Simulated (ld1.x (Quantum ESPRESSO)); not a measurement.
## Run report: Ra, pseudopotential generation (part 2 of 2)

The same run, continued: radium (Ra, Z = 88), core [Xe] 4f14 5d10, reference valence 6s2 6p6 6d0 7s2 7p0, valence charge 10. Method: ultrasoft potential, Wu–Cohen, scalar-relativistic, made with ld1.x (Quantum ESPRESSO) 7.5.

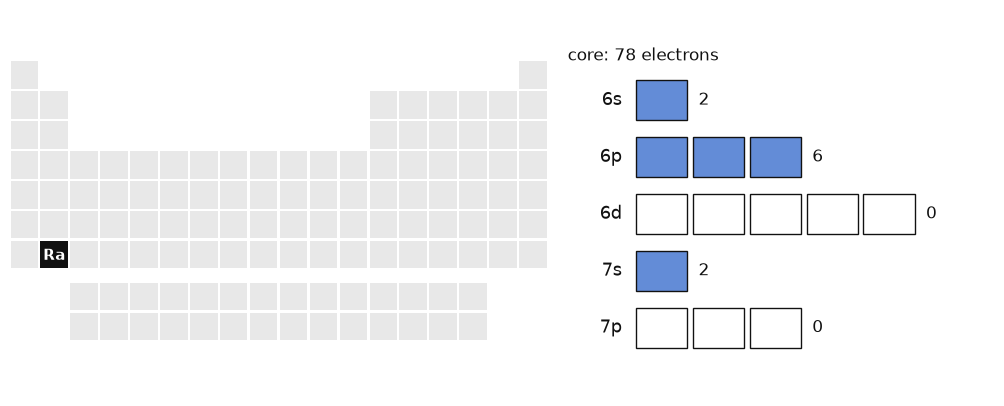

Left, the place of radium in the periodic table; right, the valence shells of the reference configuration: a box for each of the 2l + 1 orbitals, shaded by the share of the shell that is filled, with the electron count at the right.

## Output of the test run (extracts), continued
```
     ---------------------- Testing the pseudopotential ----------------------

     Ra
     scalar relativistic calculation

     atomic number is 88.00   valence charge is 10.00
     dft =WC   lsd =0 sic =0 latt =0  beta=0.20 tr2=1.0E-14
     mesh =1287 r(mesh) =  99.25211 xmin = -7.00 dx = 0.01250

     n l     nl             e AE (Ry)        e PS (Ry)    De AE-PS (Ry)
     1 0     6S   1( 2.00)       -2.77352       -2.88689        0.11337  !
     2 1     6P   1( 6.00)       -1.41805       -1.51294        0.09490  !
     3 2     6D   1( 0.00)       -0.26603       -0.31641        0.05038  !
     2 0     7S   1( 1.50)       -0.39950       -0.35925       -0.04025  !
     3 1     7P   1( 0.00)       -0.19870       -0.19452       -0.00418

     eps = 6.7E-15  iter = 27

     Etot =  -49945.432951 Ry,  -24972.716475 Ha, -679542.233623 eV
     Etotps =   -48.463269 Ry,     -24.231634 Ha,    -659.376363 eV
     dEtot_ae =       0.160238 Ry
     dEtot_ps =       0.144581 Ry,   Delta E=       0.015657 Ry

     Ekin =       6.180289 Ry,       3.090144 Ha,      84.087114 eV
     Encl =     -94.897636 Ry,     -47.448818 Ha,   -1291.148109 eV
     Ehrt =      34.988879 Ry,      17.494439 Ha,     476.047945 eV
     Ecxc =      -6.331673 Ry,      -3.165837 Ha,     -86.146803 eV
     Epseu=      11.596873 Ry,       5.798436 Ha,     157.783491 eV

     ---------------------- End of pseudopotential test ----------------------

     ---------------------- Testing the pseudopotential ----------------------

     Ra
     scalar relativistic calculation

     atomic number is 88.00   valence charge is 10.00
     dft =WC   lsd =0 sic =0 latt =0  beta=0.20 tr2=1.0E-14
     mesh =1287 r(mesh) =  99.25211 xmin = -7.00 dx = 0.01250

     n l     nl             e AE (Ry)        e PS (Ry)    De AE-PS (Ry)
     1 0     6S   1( 2.00)       -2.77335       -2.85834        0.08500  !
     2 1     6P   1( 6.00)       -1.41102       -1.48282        0.07180  !
     3 2     6D   1( 0.00)       -0.21686       -0.25467        0.03781  !
     2 0     7S   1( 0.00)       -0.33586       -0.28391       -0.05194  !
     3 1     7P   1( 2.00)       -0.15216       -0.14170       -0.01046  !

     eps = 9.8E-15  iter = 39

     Etot =  -49945.238400 Ry,  -24972.619200 Ha, -679539.586623 eV
     Etotps =   -48.323429 Ry,     -24.161715 Ha,    -657.473749 eV
     dEtot_ae =       0.354789 Ry
     dEtot_ps =       0.284421 Ry,   Delta E=       0.070368 Ry

     Ekin =       6.950106 Ry,       3.475053 Ha,      94.561012 eV
     Encl =     -95.217472 Ry,     -47.608736 Ha,   -1295.499703 eV
     Ehrt =      35.343023 Ry,      17.671512 Ha,     480.866327 eV
     Ecxc =      -6.372627 Ry,      -3.186314 Ha,     -86.704014 eV
     Epseu=      10.973541 Ry,       5.486770 Ha,     149.302629 eV

     ---------------------- End of pseudopotential test ----------------------
```

## Key numbers

- outcome: generated, but the overlap operator is not positive, so unusable; the pseudo-atom misses its reference levels by up to 1.82 eV (6s); ld1.x warns of wrong node counts
- reference test: the pseudo-atom misses its own reference levels by up to 1.82 eV
- configuration tests: test run stopped at test 5 of 7 (negative rho), 1 before it not solved
- lowest eigenvalue of the overlap operator S in a Bessel basis (separate test): -0.53 (p channel); it is negative, so in a basis up to 400 Ry S is not positive definite
- largest excitation error among the tests solved: +957 meV (all-electron minus pseudo) for 6s2 6p6 6d0 7s0 7p2
- range over which the phases arctan(r u′/u) at the test radius agree within 0.05 rad (a looser test near the poles than one of phase shifts): s: not judged, since its reference level lies on a steep step; d: not judged, since its reference level lies on a steep step; p: not judged
- hardware: 1 CPU thread, shared host
- wall time: 2.1 s

## Remarks

An excitation error of 957 meV in its own tests makes this a poorly transferable potential. The s and p channels couldn't be tested for ghost states or cutoffs, since the overlap operator isn't positive definite there. ld1.x warns that it found 1 node in place of 0 for 6s and 1 node in place of 0 for 6p. It picks states by counting nodes, so it can end on another state than the one meant. In the reference test 6s misses its all-electron level by 0.134 Ry.
